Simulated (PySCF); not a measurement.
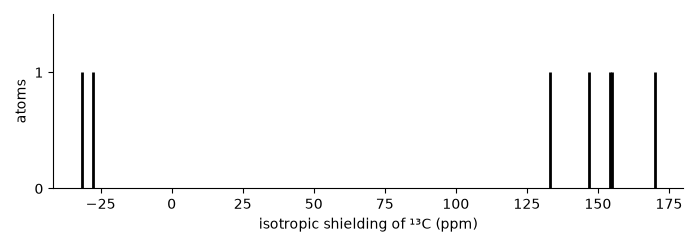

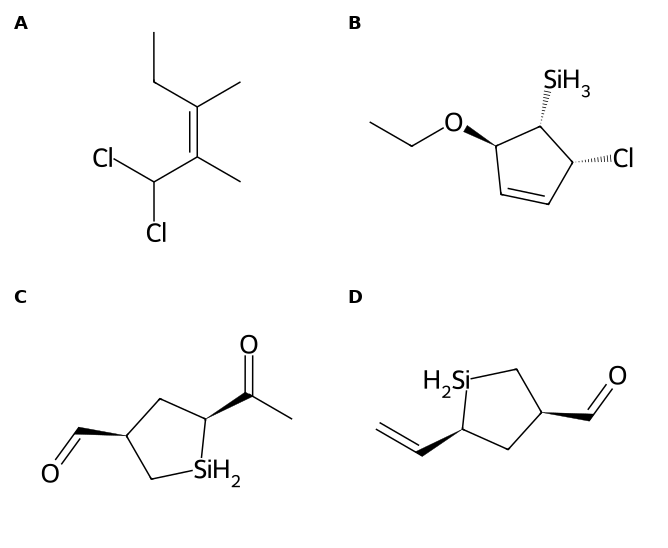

The sticks are computed shieldings of one of the molecules, for one fixed geometry (GFN2-xTB) with near-equal lines merged to their mean. Low shielding means a high chemical shift. Method: GIAO PBE0/pcSseg-1 NMR shielding, non-relativistic, gas phase (PySCF 2.14.0).

> Which molecule gives this pattern?

C, `CC(=O)[C@@H]1C[C@H](C=O)C[SiH2]1`. Its 7 C atoms give lines at −31.6, −27.6, 133.1, 146.9, 154.2, 155.0, 169.9 ppm.

The geometry is semi-empirical. Around Si such bond lengths and angles can be off by a tenth of an ångström or more and by several degrees, and values that hang on the shape move with them.

Run times: 4 timed runs behind this (PBE0/pcSseg-1 NMR shielding; inputs of 21 to 23 atoms) needed 56 s to 1.8 min of wall time each, on one thread of various Arm Neoverse processors. The hosts were shared with other jobs, which can slow a run.
